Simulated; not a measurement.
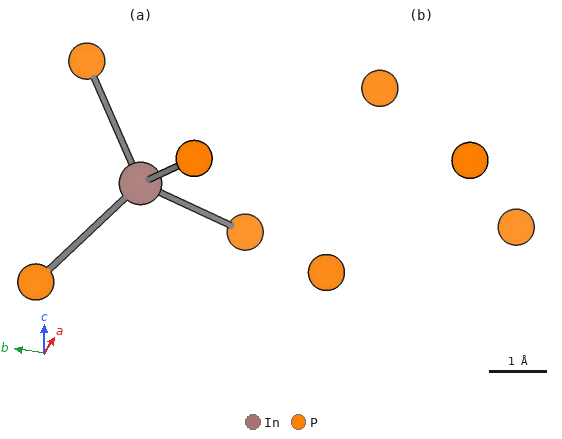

Left: perfect InP. Right: the same region with one point defect, after relaxing the atoms in a supercell of 64 sites. The picture is a ball-and-stick view of the atoms within 3.8 Å of one point, seen from a free direction.

Level of theory: DFT, PBEsol, PAW, plane waves. Set-up: plane-wave cutoff 420 eV; k-point mesh 1 × 1 × 1; mesh shifted by (0.25, 0.25, 0.25); collinear spin. Fermi-Dirac smearing of 0.01 eV. A uniform background neutralises the charged cell. The axes drawn are those of the host's conventional cell.

### What kind of defect was made?

An indium atom is taken out (a vacancy).

The charge state of the cell is +1.

### How does the lattice respond?

Around the empty In site the host had 4 P at 2.55 Å; after relaxation the nearest atoms are 4 P at 1.98 to 2.31 Å. Of the host's atoms, a phosphorus atom moves furthest from its site, by 0.56 Å. The cell ends without a net magnetic moment.

Limits of the set-up: the cell is charged, on a uniform background, and energies carry no finite-size correction.

Time and hardware: the PBEsol relaxation behind this (63 atoms in its input) needed 22 s on one NVIDIA H100 GPU, with 4 threads of AMD EPYC 7R13. The machine was shared, so the time is rough. The program was a development build.
